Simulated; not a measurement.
# Pb/HfS2/Pb: the effect of an inserted layer, part 6 of 7

What does a monolayer at the interface do to tunnelling in Pb/HfS2/Pb? Both electrodes are Pb fcc(111); the barrier is HfS2 1T layers (two layers in the relaxed core). In the first transport cell, after relaxation, the nearest pair of electrode and barrier is Pb–S at 3.61 Å, at a slant, too long for a bond, at the lower face and Pb–S at 3.61 Å, at a slant, too long for a bond, at the upper one. A gap without bonds adds to the barrier. Added layers are forced onto the same net, whatever their own spacing. All share a net of side 3.63 Å, which strains the lower electrode by +2.1 % and the barrier by +0.0 %, against typed lattice constants near PBE's. The first steps treat the bulk electrodes alone.

PBE+D3(BJ) DFT, plane waves, PAW files (the session's first sound run).

So far, transmission at the Fermi level (a spin, zone mean): step 4 (T(E) of the junction, inserted clean, atomic planes in the barrier 6) 0.0528; step 5 (conductance, inserted clean, atomic planes in the barrier 6) 0.0638; step 7 (the open system: T(E), inserted 1 monolayer of Al at the left face, gap between …) 0.0248; step 8 (conductance on a fine mesh, inserted 1 monolayer of Al at the left face, gap …) 0.0326.

**9. Relaxation, 15 atoms, inserted 1 monolayer of Cu at the left face**

This step: PBE+D3(BJ) DFT, plane waves, PAW files.

System of this step: Pb/1 monolayer of Cu/HfS2/Pb. The cell holds 15 atoms: 8 Pb, 1 Cu, 4 S and 2 Hf. Its edges and angles: a = 3.630 Å, b = 3.630 Å, c = 49.625 Å, α = 90.0°, β = 90.0°, γ = 120.0°. Vacuum lies along c.

The new interface needs a relaxation of its own, since bond lengths at the faces set the dipole and the overlap. A short slab in vacuum serves: only the barrier and the layers next to it are taken over, and later cells can add or drop layers in the barrier's middle. The dipole correction removes the field that unlike faces would set up across the vacuum. Dispersion is added because the sheets are held by van der Waals forces.

input.yaml

```yaml
crystal:
  lattice:
    - [3.63, 0.0, 0.0]
    - [-1.815, 3.1436722157, 0.0]
    - [0.0, 0.0, 49.6249620872]
  atoms:
    - { symbol: Pb, position: [0.0, 0.0, 0.1612091912] }
    - { symbol: Pb, position: [0.33333333, 0.66666667, 0.218885897] }
    - { symbol: Pb, position: [0.66666667, 0.33333333, 0.2765626028] }
    - { symbol: Pb, position: [0.0, 0.0, 0.3342393086] }
    - { symbol: Cu, position: [0.33333333, 0.66666667, 0.3725614749] }
    - { symbol: S, position: [0.33333333, 0.66666667, 0.4309998067] }
    - { symbol: Hf, position: [0.0, 0.0, 0.4602189726] }
    - { symbol: S, position: [0.66666667, 0.33333333, 0.4894381385] }
    - { symbol: S, position: [0.33333333, 0.66666667, 0.5488840278] }
    - { symbol: Hf, position: [0.0, 0.0, 0.5781031937] }
    - { symbol: S, position: [0.66666667, 0.33333333, 0.6073223596] }
    - { symbol: Pb, position: [0.0, 0.0, 0.6657606914] }
    - { symbol: Pb, position: [0.33333333, 0.66666667, 0.7234373972] }
    - { symbol: Pb, position: [0.66666667, 0.33333333, 0.781114103] }
    - { symbol: Pb, position: [0.0, 0.0, 0.8387908088] }
kpoints:
  mp_grid: { grid: [8, 8, 1] }
scf:
  occupations: { method: fermi_dirac, width: 0.1 }
  max_iter: 150
hamiltonian:
  xc: pbe
  dispersion: d3bj
efield:
  axis: 3
  dipole_correction: true
relax:
  f_tol: 0.04
  max_steps: 60
output:
  forces: true
```

On the command line:

```console
$ dft run input.yaml --threads 4 --pin off --max-ram 10240MiB --backend cpu --events-out ev --progress --plain --runs-dir out
```

Numbers of over 12 decimals in the logs are rounded to 6 here.

The log of the run:

```text
[...]
Crystal: 15 atoms, lattice volume = 566.297 Å³
Basis set: ecut = 420 eV, 10929 PW (Γ), exchange–correlation on 50×50×720 points (8 copies of the dense FFT grid, shifted against one another)
Bands: 125, of which v1, the nominal top of the filled ones, is band 104 counted from 1 (103 counted from 0)
Symmetry: 6 space group operations
[...]
- { symbol: S, position: [0.666667, 0.333333, 0.483485] }
    - { symbol: S, position: [0.333333, 0.666667, 0.540819] }
[...]
- { symbol: S, position: [0.666667, 0.333333, 0.599606] }
[...]
- { symbol: Pb, position: [0.333333, 0.666667, 0.719574] }
    - { symbol: Pb, position: [0.666667, 0.333333, 0.776056] }
[...]
[key lines of the parts left out:]
SCF converged after 6 iterations
Free energy (F): -136940.938000 eV
Fermi energy:    6.358080 eV
Dipole field:    D = -0.005322 V/Å  (p = -0.016656 e·Å, saw-weighted, corrected)
Work function:   Φ+ = 3.8711 eV   Φ− = 3.6071 eV
```

The job ended after 4 min (4 threads of Arm Neoverse N1, shared host; peak memory 1.9 GiB; 16 min of CPU time).

Step by step:

```csv
step,energy less that of the first step (eV),largest force component (eV/Å)
1,0.0000,1.0133
2,-0.2431,0.5935
3,-0.4730,0.3597
4,-0.5506,0.1930
5,-0.5915,0.0792
6,-0.6041,0.1672
7,-0.6102,0.0577
8,-0.6108,0.0374
```

The run keeps the 6 symmetry operations that it works with, so distortions that break them were not tested.

The atoms that moved most (Å):

```csv
atom,dx,dy,dz,length
Pb1,0.000,0.000,0.807,0.807
Pb2,0.000,0.000,0.734,0.734
Pb3,0.000,0.000,0.633,0.633
Pb4,0.000,0.000,0.493,0.493
Hf10,0.000,0.000,-0.415,0.415
S9,0.000,0.000,-0.400,0.400
S11,0.000,0.000,-0.383,0.383
Cu5,0.000,0.000,0.371,0.371
```

The largest force component on a free atom ends at 0.037 eV/Å. At one or more of this run's solves the program warned of density in the dipole ramp over its bound, where dipole, forces and levels can be off.

**10. T(E) of the junction, inserted 1 monolayer of Cu at the left face, gap between the electrodes 15.74 Å**

This step: PBE DFT, plane waves, PAW files; ballistic transmission by layer matching between semi-infinite leads.

System of this step: Pb/1 monolayer of Cu/HfS2/Pb. The cell holds 23 atoms: 16 Pb, 1 Cu, 4 S and 2 Hf. Cell: a = 3.630 Å, b = 3.630 Å, c = 68.627 Å, α = 90.0°, β = 90.0°, γ = 120.0°. Regions: left electrode, 8 atoms (8 Pb); barrier, 7 atoms (1 Cu, 4 S and 2 Hf); right electrode, 8 atoms (8 Pb). Vacuum lies along c.

A wide window again for the changed junction, to set beside the clean one.

input.yaml

```yaml
crystal:
  lattice:
    - [3.63, 0.0, 0.0]
    - [-1.815, 3.1436722157, 0.0]
    - [0.0, 0.0, 68.6271351248]
  atoms:
    - { symbol: Pb, position: [0.66666667, 0.33333333, 0.1020004695] }
    - { symbol: Pb, position: [0.0, 0.0, 0.1424062558] }
    - { symbol: Pb, position: [0.33333333, 0.66666667, 0.1828120421] }
    - { symbol: Pb, position: [0.66666667, 0.33333333, 0.2232178285] }
    - { symbol: Pb, position: [0.0, 0.0, 0.2636236148] }
    - { symbol: Pb, position: [0.33333333, 0.66666667, 0.3040294011] }
    - { symbol: Pb, position: [0.66666667, 0.33333333, 0.3444351875] }
    - { symbol: Pb, position: [0.0, 0.0, 0.3841087969] }
    - { symbol: Cu, position: [0.33333333, 0.66666667, 0.4100442041] }
    - { symbol: S, position: [0.33333333, 0.66666667, 0.4422167994] }
    - { symbol: Hf, position: [0.0, 0.0, 0.4641578384] }
    - { symbol: S, position: [0.66666667, 0.33333333, 0.4848461211] }
    - { symbol: S, position: [0.33333333, 0.66666667, 0.5263053424] }
    - { symbol: Hf, position: [0.0, 0.0, 0.5472205351] }
    - { symbol: S, position: [0.66666667, 0.33333333, 0.5688145635] }
    - { symbol: Pb, position: [0.0, 0.0, 0.6133959196] }
    - { symbol: Pb, position: [0.33333333, 0.66666667, 0.6555648125] }
    - { symbol: Pb, position: [0.66666667, 0.33333333, 0.6959705989] }
    - { symbol: Pb, position: [0.0, 0.0, 0.7363763852] }
    - { symbol: Pb, position: [0.33333333, 0.66666667, 0.7767821715] }
    - { symbol: Pb, position: [0.66666667, 0.33333333, 0.8171879579] }
    - { symbol: Pb, position: [0.0, 0.0, 0.8575937442] }
    - { symbol: Pb, position: [0.33333333, 0.66666667, 0.8979995305] }
kpoints:
  mp_grid: { grid: [8, 8, 1] }
scf:
  occupations: { method: fermi_dirac, width: 0.1 }
  max_iter: 150
hamiltonian:
  xc: pbe
output:
  transmission:
    kmesh: [12, 12]
    e_range: [-2, 3]
    de: 0.1
    leads: [[3, 4], [19, 20]]
  dos: { projected: true, e_range: [-6, 5], de: 0.05 }
  write_potential: true
  write_density: true
  volumetric_format: npy
```

The log of the run:

```text
[...]
Crystal: 23 atoms, lattice volume = 783.141 Å³
Basis set: ecut = 420 eV, 15145 PW (Γ)
Bands: 192, of which v1, the nominal top of the filled ones, is band 160 counted from 1 (159 counted from 0)
Symmetry: 6 space group operations
[...]
k-points: 10 of 64 (time reversal used)
[...]
--- Transmission ---
  basis      : 97 plane waves across, 63 finite elements along
  points     : 19, standing for a mesh of 12 x 12
[...]
channels       : 1.381944e0 a spin
[...]
slowest decay  : 0.0934 /Å at (0.5000, 0.0000)
[...]
channels       : 1.381944e0 a spin
[...]
slowest decay  : 0.0973 /Å at (0.5000, 0.0000)
  junction   : crystal 0 to crystal 1, 16.01 to 51.22 Å
    transmission   : 4.705578e-2 a spin
[...]
[key lines of the parts left out:]
SCF converged after 9 iterations
Free energy (F): -232186.922415 eV
Fermi energy:    8.111723 eV
```

Wall time 5 min (4 threads); peak memory 3.8 GiB.

One spin. Transmission, zone mean against energy, zero at the Fermi level:

```csv
energy (eV),"transmission, zone mean"
-2.00,0.191
-1.70,0.0523
-1.40,0.0143
-1.10,0.00606
-0.80,0.00349
-0.50,0.00295
-0.20,0.0150
0.00,0.0471
0.10,0.0384
0.40,0.0293
0.60,0.0441
0.90,0.0484
1.00,0.0728
1.20,0.0224
1.50,0.0571
1.80,0.119
2.10,0.0790
2.20,0.0972
2.40,0.0805
2.50,0.104
2.70,0.0622
3.00,0.0339
```

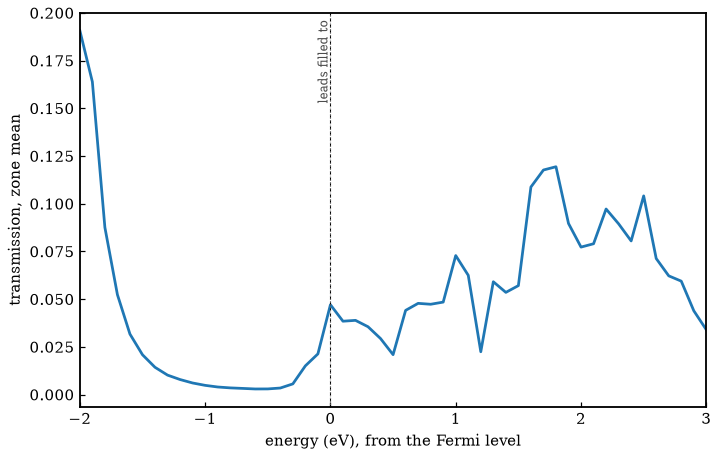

Transmission, zone mean, plotted against energy.

At the Fermi level the transmission is 0.047, as a zone mean for one spin on this coarse mesh. In the worse lead the potential repeats within 33 meV, which the program flags as too much for a lead, so G carries that doubt.

**11. Conductance, inserted 1 monolayer of Cu at the left face, gap between the electrodes 15.74 Å**

The conductance of the changed junction, on the mesh and energies of the first conductance run.

input.yaml, as its differences from that of step 10:

```diff
@@ -38,9 +38,5 @@
   transmission:
-    kmesh: [12, 12]
-    e_range: [-2, 3]
-    de: 0.1
+    kmesh: [30, 30]
+    e_range: [-0.26, 0.27]
+    de: 0.0375
     leads: [[3, 4], [19, 20]]
-  dos: { projected: true, e_range: [-6, 5], de: 0.05 }
-  write_potential: true
-  write_density: true
-  volumetric_format: npy
```

The log of the run:

```text
[...]
Crystal: 23 atoms, lattice volume = 783.141 Å³
Basis set: ecut = 420 eV, 15145 PW (Γ)
Bands: 192, of which v1, the nominal top of the filled ones, is band 160 counted from 1 (159 counted from 0)
Symmetry: 6 space group operations
[...]
k-points: 10 of 64 (time reversal used)
[...]
channels       : 1.374444e0 a spin
[...]
slowest decay  : 0.0354 /Å at (0.4333, 0.1000)
[...]
filled         : 4.2 meV under the level at which it is neutral
    channels       : 1.361111e0 a spin
[...]
slowest decay  : 0.0473 /Å at (0.4333, 0.1000)
  junction   : crystal 0 to crystal 1, 16.01 to 51.22 Å
    transmission   : 4.026293e-2 a spin
[...]
resistance     : 3.8294e-2 Ω µm² beyond half of each lead's own
[key lines of the parts left out:]
SCF converged after 9 iterations
Free energy (F): -232186.922415 eV
Fermi energy:    8.111723 eV
```

It took 7.3 min on 4 threads; peak memory 3.4 GiB.

One spin. Table of transmission, zone mean by energy, zero at the Fermi level:

```csv
energy (eV),"transmission, zone mean"
-0.260,0.00662
-0.223,0.00979
-0.185,0.0145
-0.147,0.0194
-0.110,0.0231
-0.072,0.0279
-0.035,0.0372
0.003,0.0403
0.040,0.0371
0.077,0.0364
0.115,0.0424
0.152,0.0423
0.190,0.0384
0.228,0.0370
0.265,0.0379
```

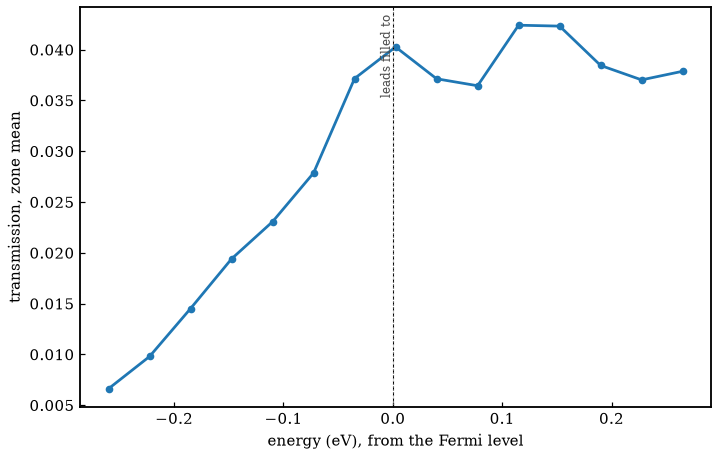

Transmission, zone mean against energy.

G = 2.5e13 S/m² (1/G = 0.0394 Ω µm²), 0.61 times the clean junction, a change inside the error estimates. The largest error estimate is 52 %, from the leads' potential steps. In the worse lead the potential repeats within 33 meV, which the program flags as too much for a lead, so G carries that doubt.

**12. The runs side by side**

This step: Conductance with and without an inserted layer.

No new run: the results side by side.

Ladder, by row:

```csv
level,run,G (S/m²),resistance beyond half of each lead's own (Ω µm²),core seconds
clean,converged,4.15e13,0.023,1337
1 monolayer of Al at the left face,converged,2.07e13,0.04728,1543
1 monolayer of Cu at the left face,converged,2.54e13,0.03829,1608
```

(Part 6 of 7 ends here.)

[Logs are printed without paths, hosts, clocks, repeated set-up lines and the standing remarks that a program may print on its own settings, such as how far it seeks lower states.]

[Hosts, paths, dates, database ids (printed as entryN), source tags and the programs' standing remarks are cut or masked in the printed files.]
